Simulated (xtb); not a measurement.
# Si$_{3}$AsH$_{8}$F: frequency calculation (part 1 of 2)

- system: Si$_{3}$AsH$_{8}$F, SMILES F[SiH2][As]([SiH3])[SiH3]
- method: GFN2-xTB (xtb 6.7.1 later snapshot)

The geometry was optimised with GFN2-xTB.

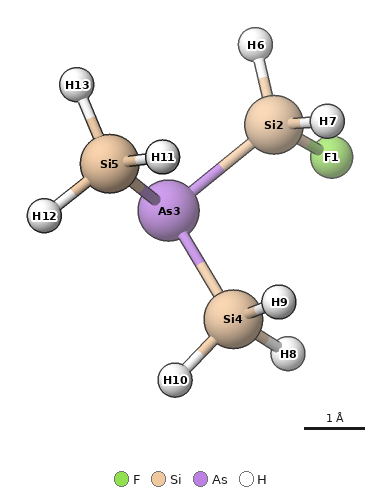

Figure 1. The structure as given in the input (ball-and-stick view, seen at a tilt; atoms are numbered from 1 in the order of the input).

Summary

```json
{"quantity": "outcome", "value": "converged"}
{"quantity": "electrons treated", "value": "32"}
{"quantity": "total energy", "value": "−16.455000 hartree"}
{"quantity": "dispersion energy", "value": "−0.012003 hartree"}
{"quantity": "basis functions", "value": "52"}
{"quantity": "HOMO", "value": "−9.95 eV"}
{"quantity": "LUMO", "value": "−5.59 eV"}
{"quantity": "zero-point energy", "value": "0.066596 hartree"}
{"quantity": "dipole moment", "value": "1.88 D"}
{"quantity": "wavenumbers, lowest and highest", "value": "36 and 2245 cm⁻¹"}
{"quantity": "hardware", "value": "1 thread of Arm Neoverse N1, 98 GiB of memory available, shared host"}
{"quantity": "wall time", "value": "6.8 s"}
{"quantity": "peak memory", "value": "0.071 GiB"}
```

The input (struc.xyz)
```
13

F     -2.148343     1.691196     1.440066
Si    -0.589263     1.597409     1.009911
As    -0.110711    -0.656553     1.016889
Si    -1.325151    -1.240115    -0.882896
Si     1.991662    -0.498333     0.042706
H      0.089137     2.371547     2.049301
H     -0.570078     2.348965    -0.247697
H     -2.765796    -1.184523    -0.611829
H     -1.062235    -0.390567    -2.057126
H     -0.993426    -2.620126    -1.268473
H      2.047409     0.292377    -1.197880
H      2.503043    -1.837743    -0.275346
H      2.933751     0.126457     0.982365
```

File input.inp
```
$chrg 0
$spin 0
$end
```

Run as:
```bash
xtb struc.xyz --hess --raman --ptb --input input.inp | tee out.txt
```

The program's output
```
* xtb version 6.7.1
   ID    Z sym.   atoms
    1    9 F      1
    2   14 Si     2, 4, 5
    3   33 As     3
    4    1 H      6-13

           -------------------------------------------------
          |                Calculation Setup                |
           -------------------------------------------------

          program call               : xtb struc.xyz --hess --raman --ptb --input input.inp
          coordinate file            : struc.xyz
          omp threads                :                     1

           -------------------------------------------------
          |                 G F N 2 - x T B                 |
           -------------------------------------------------

      * Hamiltonian:
        H0-scaling (s, p, d)           1.850000    2.230000    2.230000
        zeta-weighting                 0.500000
      * Dispersion:
        s8                             2.700000
        a1                             0.520000
        a2                             5.000000
        s9                             5.000000
      * Repulsion:
        kExp                           1.500000    1.000000
        rExp                           1.000000
      * Coulomb:
        alpha                          2.000000
        third order                    shell-resolved
        anisotropic                    true
        a3                             3.000000
        a5                             4.000000
        cn-shift                       1.200000
        cn-exp                         4.000000
        max-rad                        5.000000

          ...................................................
          :                      SETUP                      :
          :.................................................:
          :  # basis functions                  52          :
          :  # atomic orbitals                  48          :
          :  # shells                           22          :
          :  # electrons                        32          :
          :  max. iterations                   250          :
          :  Hamiltonian                  GFN2-xTB          :
          :  restarted?                      false          :
          :  GBSA solvation                  false          :
          :  PC potential                    false          :
          :  electronic temp.          300.0000000     K    :
          :  accuracy                    1.0000000          :
          :  -> integral cutoff          0.2500000E+02      :
          :  -> integral neglect         0.1000000E-07      :
          :  -> SCF convergence          0.1000000E-05 Eh   :
          :  -> wf. convergence          0.1000000E-03 e    :
          :  Broyden damping             0.4000000          :
          :  net charge                          0          :
          :  unpaired electrons                  0          :
          ...................................................

 iter      E             dE          RMSdq      gap      omega  full diag
   1    -16.1866887 -0.161867E+02  0.818E+00    5.33       0.0  T
   2    -16.4299422 -0.243253E+00  0.589E+00    3.34       1.0  T
   3    -16.5485364 -0.118594E+00  0.245E+00    4.34       1.0  T
   4    -16.5508524 -0.231603E-02  0.139E+00    4.28       1.0  T
   5    -16.5497991  0.105330E-02  0.803E-01    4.43       1.0  T
   6    -16.5513347 -0.153556E-02  0.293E-01    4.36       1.0  T
   7    -16.5514553 -0.120639E-03  0.153E-01    4.35       1.0  T
   8    -16.5514530  0.228440E-05  0.921E-02    4.37       1.0  T
   9    -16.5514917 -0.386799E-04  0.193E-02    4.36       1.4  T
  10    -16.5514923 -0.628109E-06  0.111E-02    4.36       2.5  T
  11    -16.5514923 -0.321183E-07  0.525E-03    4.35       5.3  T
  12    -16.5514924 -0.480677E-07  0.241E-03    4.35      11.5  T
  13    -16.5514924 -0.113380E-07  0.627E-04    4.36      44.2  T
  14    -16.5514924 -0.736851E-09  0.235E-04    4.36     118.3  T

   *** convergence criteria satisfied after 14 iterations ***

         #    Occupation            Energy/Eh            Energy/eV
      -------------------------------------------------------------
         1        2.0000           -0.8390151             -22.8308
       ...           ...                  ...                  ...
        10        2.0000           -0.4386450             -11.9361
        11        2.0000           -0.4355480             -11.8519
        12        2.0000           -0.4343118             -11.8182
        13        2.0000           -0.4337440             -11.8028
        14        2.0000           -0.3867453             -10.5239
        15        2.0000           -0.3845718             -10.4647
        16        2.0000           -0.3656119              -9.9488 (HOMO)
        17                         -0.2055637              -5.5937 (LUMO)
        18                         -0.2007675              -5.4632
        19                         -0.1996204              -5.4319
        20                         -0.1959609              -5.3324
        21                         -0.1876363              -5.1058
       ...                                ...                  ...
        48                          1.5693126              42.7032
      -------------------------------------------------------------
                  HL-Gap            0.1600482 Eh            4.3551 eV
             Fermi-level           -0.2855878 Eh           -7.7712 eV

 SCC (total)                   0 d,  0 h,  0 min,  0.018 sec
 SCC setup                      ...        0 min,  0.000 sec (  0.794%)
 Dispersion                     ...        0 min,  0.000 sec (  0.403%)
 classical contributions        ...        0 min,  0.000 sec (  0.090%)
 integral evaluation            ...        0 min,  0.002 sec ( 12.420%)
 iterations                     ...        0 min,  0.011 sec ( 59.639%)
 molecular gradient             ...        0 min,  0.005 sec ( 25.915%)
 printout                       ...        0 min,  0.000 sec (  0.647%)

         :::::::::::::::::::::::::::::::::::::::::::::::::::::
         ::                     SUMMARY                     ::
         :::::::::::::::::::::::::::::::::::::::::::::::::::::
         :: total energy             -16.454999612275 Eh    ::
         :: gradient norm              0.000056292074 Eh/a0 ::
         :: HOMO-LUMO gap              4.355132798958 eV    ::
         ::.................................................::
         :: SCC energy               -16.551462655903 Eh    ::
         :: -> isotropic ES            0.044655217157 Eh    ::
         :: -> anisotropic ES          0.002818444249 Eh    ::
         :: -> anisotropic XC          0.005435914689 Eh    ::
         :: -> dispersion             -0.012003337900 Eh    ::
         :: repulsion energy           0.096463043628 Eh    ::
         :: add. restraining           0.000000000000 Eh    ::
         :: total charge               0.000000000000 e     ::
         :::::::::::::::::::::::::::::::::::::::::::::::::::::

           -------------------------------------------------
          |                Numerical Hessian                |
           -------------------------------------------------
step length          :   0.00500
SCC accuracy         :   0.30000
Hessian scale factor :   1.00000
frozen atoms in %    :   0.00000    0
RMS gradient         :   0.00006
estimated CPU  time      0.02 min
Hessian matrix computed using GFN2-xTB.

           -------------------------------------------------
          |                      P T B                      |
           -------------------------------------------------

                              @@@ @

Calculating vibrational intensities using PTB ...
estimated CPU  time      0.10 min
... done.

writing file <hessian>, containing the non-mass-weighted Hessian matrix in atomic units (Eₕ/Bohr²).

 projected vibrational frequencies (cm⁻¹)
eigval :       -0.00    -0.00     0.00     0.00     0.00     0.00
eigval :       35.57    77.45    78.86    91.81    97.38   107.60
eigval :      162.19   345.68   359.92   374.10   413.86   437.60
eigval :      458.01   475.15   481.59   581.53   705.51   765.95
eigval :      776.06   785.53   790.05   800.85   804.69   815.29
eigval :      821.22  2156.46  2170.31  2183.19  2190.96  2205.06
eigval :     2216.63  2221.55  2244.72
           -------------------------------------------------
          |                Property Printout                |
           -------------------------------------------------

    * Orbital Energies and Occupations

         #    Occupation            Energy/Eh            Energy/eV
      -------------------------------------------------------------
         1        2.0000           -0.8390158             -22.8308
       ...           ...                  ...                  ...
         4        2.0000           -0.6659437             -18.1212
         5        2.0000           -0.5602750             -15.2459
         6        2.0000           -0.5041968             -13.7199
         7        2.0000           -0.5038500             -13.7105
         8        2.0000           -0.4965192             -13.5110
         9        2.0000           -0.4401857             -11.9781
        10        2.0000           -0.4386446             -11.9361
        11        2.0000           -0.4355480             -11.8519
        12        2.0000           -0.4343122             -11.8182
        13        2.0000           -0.4337443             -11.8028
        14        2.0000           -0.3867456             -10.5239
        15        2.0000           -0.3845722             -10.4647
        16        2.0000           -0.3656123              -9.9488 (HOMO)
        17                         -0.2055640              -5.5937 (LUMO)
        18                         -0.2007674              -5.4632
        19                         -0.1996205              -5.4319
        20                         -0.1959612              -5.3324
        21                         -0.1876365              -5.1058
        22                         -0.1668178              -4.5393
        23                         -0.1625630              -4.4236
        24                         -0.1568597              -4.2684
        25                         -0.1448764              -3.9423
        26                         -0.1139856              -3.1017
        27                         -0.1039795              -2.8294
       ...                                ...                  ...
        48                          1.5693119              42.7031
      -------------------------------------------------------------
                  HL-Gap            0.1600484 Eh            4.3551 eV
             Fermi-level           -0.2855882 Eh           -7.7712 eV

     #   Z          covCN         q      C6AA      α(0)
     1   9          0.705    -0.301    12.350     4.150
     2  14          3.477     0.507   101.414    19.545
     3  33          2.780    -0.180   219.751    27.175
     4  14          3.679     0.431    99.004    19.064
     5  14          3.681     0.421    99.256    19.087
     6   1          0.918    -0.098     5.512     3.672
     7   1          0.918    -0.103     5.656     3.720
     8   1          0.917    -0.101     5.605     3.703
     9   1          0.916    -0.117     6.209     3.897
    10   1          0.916    -0.115     6.114     3.868
    11   1          0.916    -0.119     6.293     3.924
    12   1          0.917    -0.110     5.924     3.807
    13   1          0.916    -0.114     6.092     3.860

 Mol. C6AA /au·bohr⁶  :       4525.174477
 Mol. C8AA /au·bohr⁸  :     214802.035439
 Mol. α(0) /au        :        119.469279

Wiberg/Mayer (AO) data.
largest (>0.10) Wiberg bond orders for each atom

 ---------------------------------------------------------------------------
     #   Z sym  total        # sym  WBO       # sym  WBO       # sym  WBO
```
